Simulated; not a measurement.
## Simulated STM of Au(110)-(2x1)-Bi, hollow site

Aim: Tersoff-Hamann images and vacuum spectra of Au(110)-(2x1)-Bi, hollow site.

Main program and level: unnamed code; plane-wave DFT, PBE, built-in PAW, in the first sound run; inputs show where later runs differ.

## 1. The starting structure

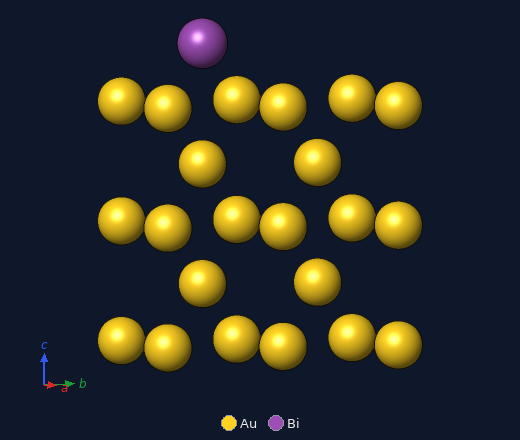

The cell as given, from the side, with the c axis up (gold yellow, bismuth purple). Some periodic images of atoms are drawn too.

The cell holds 11 atoms: 10 Au and 1 Bi. Cell: a = 4.080 Å, b = 5.770 Å, c = 24.235 Å, α = 90.0°, β = 90.0°, γ = 90.0°. Vacuum lies along c.

## 2. Relaxation

The structure is relaxed first, because levels and dipoles at a surface follow the positions of the outer atoms.

The input, input.yaml:

```yaml
crystal:
  lattice:
    - [4.08, 0.0, 0.0]
    - [0.0, 5.7699913345, 0.0]
    - [0.0, 0.0, 24.234854468]
  atoms:
    - { symbol: Au, position: [0.0, 0.0, 0.350734518] }
    - { symbol: Au, position: [0.0, 0.5, 0.350734518] }
    - { symbol: Au, position: [0.5, 0.25, 0.4102561394] }
    - { symbol: Au, position: [0.5, 0.75, 0.4102561394] }
    - { symbol: Au, position: [0.0, 0.0, 0.4697777609] }
    - { symbol: Au, position: [0.0, 0.5, 0.4697777609] }
    - { symbol: Au, position: [0.5, 0.25, 0.5292993823] }
    - { symbol: Au, position: [0.5, 0.75, 0.5292993823] }
    - { symbol: Au, position: [0.0, 0.0, 0.5888210038] }
    - { symbol: Au, position: [0.0, 0.5, 0.5888210038] }
    - { symbol: Bi, position: [0.5, 0.25, 0.649265482] }
kpoints:
  mp_grid: { grid: [7, 5, 1] }
hamiltonian:
  xc: pbe
scf:
  occupations: { method: fermi_dirac, width: 0.1 }
  convergence: { dr2_threshold: 1.0e-08 }
efield:
  axis: 3
  dipole_correction: true
  ramp_position: 0.97
  ramp_width: 0.06
relax:
  f_tol: 0.015
  max_steps: 90
  constraints: [{ sites: [0, 1, 2, 3] }]
output:
  write_potential: true
  write_density: true
  volumetric_format: npy
```

Command:

```bash
dft run input.yaml --threads 4 --pin off --max-ram 12288MiB --backend cpu --events-out ev --progress --plain --runs-dir out
```

The runs that follow: images and spectra; another functional: hamiltonian.xc = "r2scan"; another functional: hamiltonian.xc = "rpbe"; varying the input; varying the input: magnetization = {"spin_polarized": true}. Settings of the main run: cutoff 420 eV, 14×10×1 k-mesh, Fermi-Dirac occupations, smearing width 0.05 eV, surface Au(110)-(2x1)-Bi, hollow site, biases (-0.1, -0.5, -1, 0.1, 0.5, 1) V, heights (3, 5) Å, PAW set soft 2.

What does the calculation give for the filled states, sample bias -0.5 V, setpoint the mean density at 5 Å?

An odd count of 205 valence electrons without spin polarisation leaves states at the Fermi level. The bright spots lie over Bi in the filled states and over Bi in the empty states, with corrugations from 0.52 to 1.5 Å. Between 3 and 5 Å the density falls as exp(−2κz) with κ from 0.99 to 1.14 Å⁻¹, so the current drops by a factor of 7.3 to 9.7 per ångström.

* work function: 3.85 eV
* filled states, sample bias -0.1 V, setpoint the mean density at 3 Å: corrugation 1.2 Å, highest over Bi
* filled states, sample bias -0.1 V, setpoint the mean density at 5 Å: corrugation 0.80 Å, highest over Bi
* filled states, sample bias -0.5 V, setpoint the mean density at 3 Å: corrugation 1.2 Å, highest over Bi
* filled states, sample bias -0.5 V, setpoint the mean density at 5 Å: corrugation 0.52 Å, highest over Bi
* filled states, sample bias -1 V, setpoint the mean density at 3 Å: corrugation 1.2 Å, highest over Bi
* filled states, sample bias -1 V, setpoint the mean density at 5 Å: corrugation 0.53 Å, highest over Bi
* empty states, sample bias +0.1 V, setpoint the mean density at 3 Å: corrugation 1.4 Å, highest over Bi
* empty states, sample bias +0.1 V, setpoint the mean density at 5 Å: corrugation 0.65 Å, highest over Bi
* empty states, sample bias +0.5 V, setpoint the mean density at 3 Å: corrugation 1.5 Å, highest over Bi
* empty states, sample bias +0.5 V, setpoint the mean density at 5 Å: corrugation 0.60 Å, highest over Bi
* empty states, sample bias +1 V, setpoint the mean density at 3 Å: corrugation 1.5 Å, highest over Bi
* empty states, sample bias +1 V, setpoint the mean density at 5 Å: corrugation 0.63 Å, highest over Bi

Windows of 0.1 eV or less hold few states of the mesh, so their images are sensitive to sampling. The Tersoff-Hamann model takes an s-wave tip and leaves out forces between tip and sample. The in-plane cell was held at the value typed in, not relaxed. Spin-orbit coupling is left out, which matters for the bands of elements this heavy.

Wall times in the study that this comes from, which may hold more runs than are used here (BiAu10, 11 atoms), all on 4 threads of Arm Neoverse V1, shared host:

| run | level | k-mesh | cutoff | wall time |
| --- | --- | --- | --- | --- |
| relaxation of atoms | PBE | 7×5×1 | 420 eV | 2.2 min |
| SCF and DOS | PBE | 14×10×1 | 420 eV | 2.9 min |
| SCF | r2SCAN | 14×10×1 | 500 eV | 6.8 min |
| SCF | RPBE | 14×10×1 | 420 eV | 2.7 min |
| SCF (altered settings) | PBE | 4×3×1 | 420 eV | 18 s |
| SCF (altered settings) | PBE, spin-polarised | 14×10×1 | 420 eV | 7.6 min |

[Logs are printed without paths, hosts, clocks, repeated set-up lines and the standing remarks that a program may print on its own settings, such as how far it seeks lower states.]

[Hosts, paths, dates, database ids (printed as entryN), source tags and the programs' standing remarks are cut or masked in the printed files.]
